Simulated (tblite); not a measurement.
# C5H7BO2: the cost of one run

The runs use tblite 0.8.0 and PySCF 2.14.0, with density-fitted response routines of our own; the level of theory stands in each step. All values are computed, except where a source is named. Atoms count from 0, in the outputs and in this text.

**1. The molecule as given**

15 atoms, charge 0, multiplicity 1; geometry from: force field or distance geometry start.

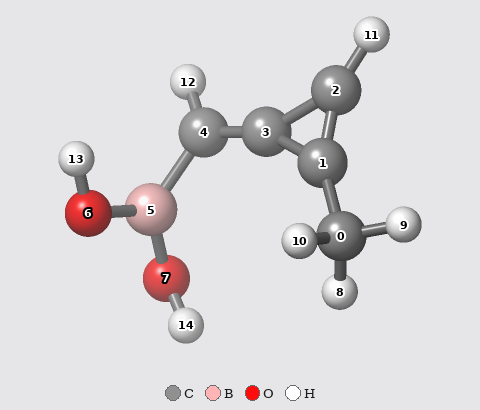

The starting geometry (carbon grey, boron pink, oxygen red, hydrogen white), atoms numbered.

**2. Optimising the geometry with GFN2-xTB**

Job settings and geometry (Å):

```
{"job": {"kind": "relax", "xc": "GFN2-xTB", "basis": "xTB"}, "charge": 0, "multiplicity": 1}
C      2.187600    -0.492800     0.530500
C      1.325300     0.536800    -0.187400
C      1.152900     1.645000    -0.840900
C     -0.043400     0.852200    -0.564700
C     -1.343100     0.682600    -0.645800
B     -1.961700    -0.593600    -0.013500
O     -2.259900    -0.472200     1.419300
O     -2.068800    -1.870000    -0.666400
H      1.927000    -1.517100     0.166500
H      3.231700    -0.225800     0.241700
H      2.076000    -0.421900     1.619300
H      1.539000     2.559400    -1.308100
H     -1.990600     1.387600    -1.138900
H     -2.341400     0.475500     1.672200
H     -1.435100    -2.537700    -0.305800
```

Command:

```
OMP_NUM_THREADS=1 python probes_run.py task.json out
```

The driver reads the jobs from task.json and runs them one after another.

**Question.** How long does this first job take on 1 thread of Intel Xeon Platinum 8259CL at 2.50GHz, shared host, and how much memory does it need?

About 1.1 s, with a peak of 0.18 GiB.
